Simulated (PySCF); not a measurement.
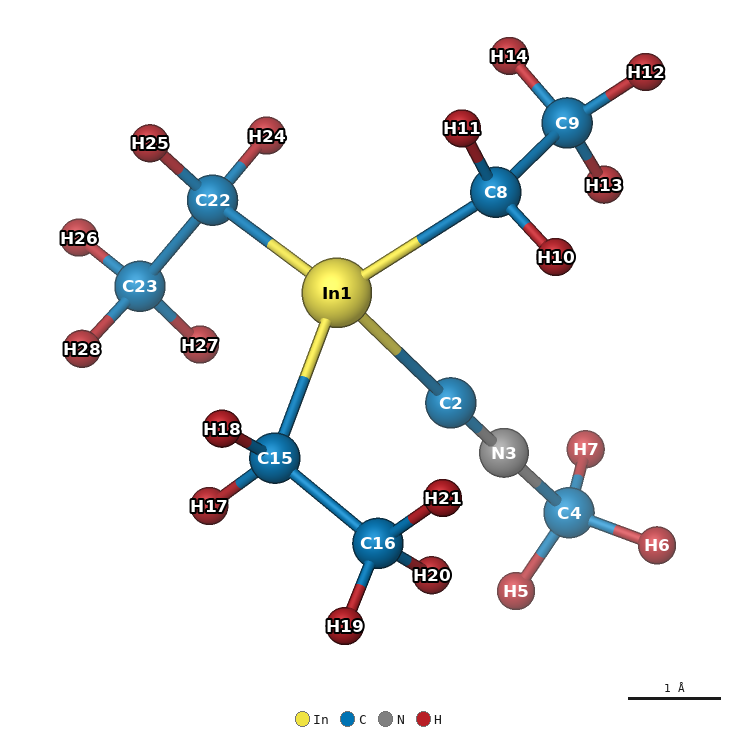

Orthographic view. Atoms fade into the background with distance from the viewer. Computed geometry: PBE0-D3(BJ)/def2-SVP optimisation. No frequency run is at hand to confirm it as a minimum.

Write the connection table.

In1: C2, C8, C15, C22
C2: In1, N3
N3: C2, C4
C4: N3, H5, H6, H7
C8: In1, C9, H10, H11
C9: C8, H12, H13, H14
C15: In1, C16, H17, H18
C16: C15, H19, H20, H21
C22: In1, C23, H24, H25
C23: C22, H26, H27, H28
(terminal hydrogens appear only as neighbours)

A run of the PBE0-D3(BJ)/def2-SVP geometry optimisation behind this (28 atoms in its input) took 6.2 min (wall time) on 2 threads of Intel Xeon Platinum 8488C, with a peak memory of 1.4 GiB. The host was shared with other jobs.
